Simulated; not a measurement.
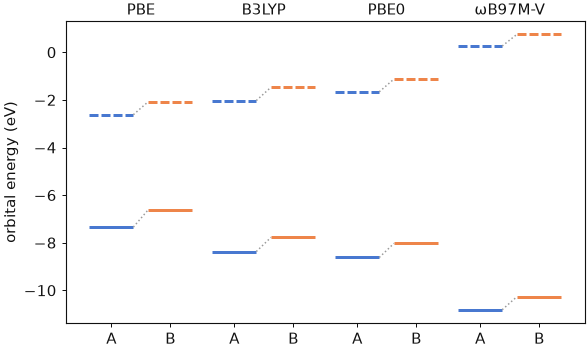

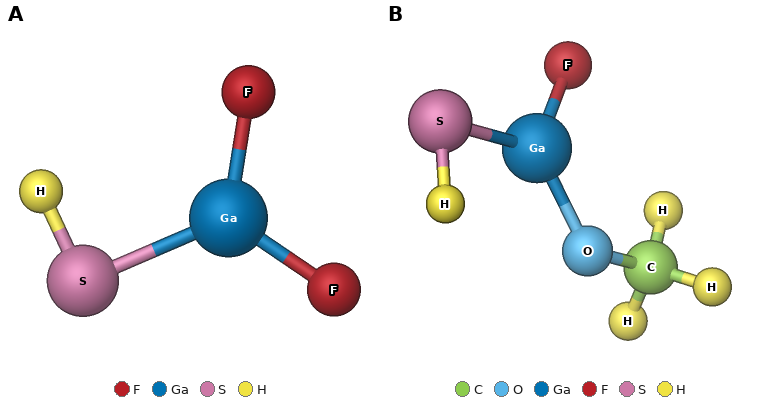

One change: A, GaHSF₂ (SMILES [F][Ga]([F])[SH]), becomes B, CH₄FGaOS (SMILES C[O][Ga]([F])[SH]). F on Ga is replaced by CH₃O (bound through O). HOMO (solid) and LUMO (dashed) computed in def2-TZVPP at PBE0-D4/def2-TZVP geometries, both minima by their frequencies, gas phase. Empty levels above zero depend strongly on the basis.

### What does the change do to HOMO and LUMO?

PBE: the HOMO rises by 0.72 eV, the LUMO rises by 0.54 eV, and the separation goes from 4.72 to 4.54 eV. B3LYP: the HOMO rises by 0.60 eV, the LUMO rises by 0.56 eV, and the separation goes from 6.34 to 6.31 eV. PBE0: the HOMO rises by 0.60 eV, the LUMO rises by 0.54 eV, and the separation goes from 6.96 to 6.90 eV. ωB97M-V: the HOMO rises by 0.55 eV, the LUMO rises by 0.49 eV, and the separation goes from 11.08 to 11.02 eV.

### Do the functionals agree on the effect?

They agree on the direction for both levels; the HOMO shift lies between 0.55 and 0.72 eV and the LUMO shift between 0.49 and 0.56 eV, while the separations themselves differ by up to 6.5 eV between functionals.

Known limits of this run: one conformer of each flexible molecule.
